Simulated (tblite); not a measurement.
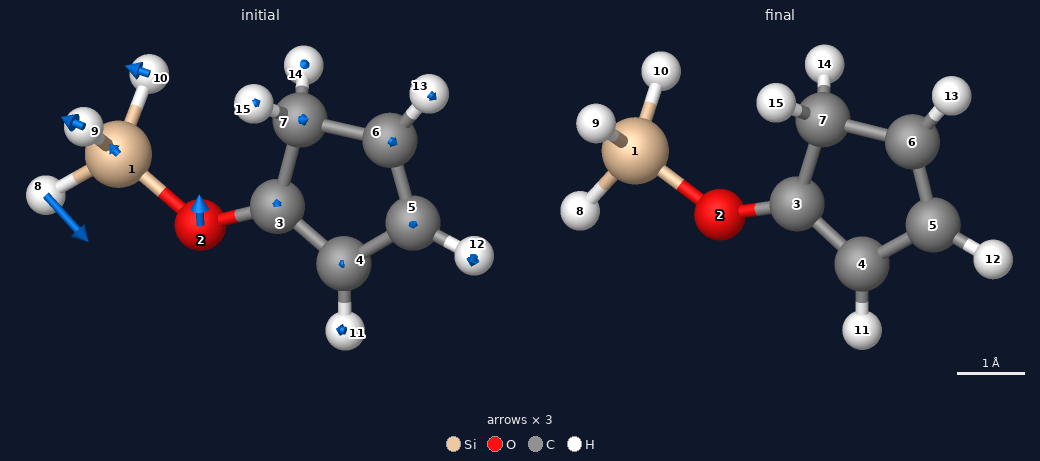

The structure of C5H8OSi before (left) and after (right) a relaxation, at one scale. The blue arrows give the displacements, 3 times their true length.

The picture is a ball-and-stick view, seen at a tilt.

Level of theory: tblite, GFN2-xTB geometry optimisation, gas phase. 

What changed between the two?

Answer. The largest move after the best rigid fit is that of H8, 0.32 Å. Largest moves by element: H 0.32 Å, O 0.17 Å, Si 0.07 Å, C 0.05 Å. Among the contacts that change: O2–C3 1.387 → 1.339 Å, Si1–H8 1.482 → 1.452 Å, Si1–O2 1.649 → 1.625 Å, Si1–H10 1.485 → 1.466 Å. Among the angles between lasting bonds that change: O2–Si1–H8 110.1° → 99.3°, Si1–O2–C3 123.8° → 133.4°, H8–Si1–H9 109.0° → 113.7°. Over 39 geometry steps the energy falls by 3.95 kcal/mol. Cost: 0.64 s on 1 thread of Intel(R) Xeon(R) Processor @ 2.50GHz, on a shared host.
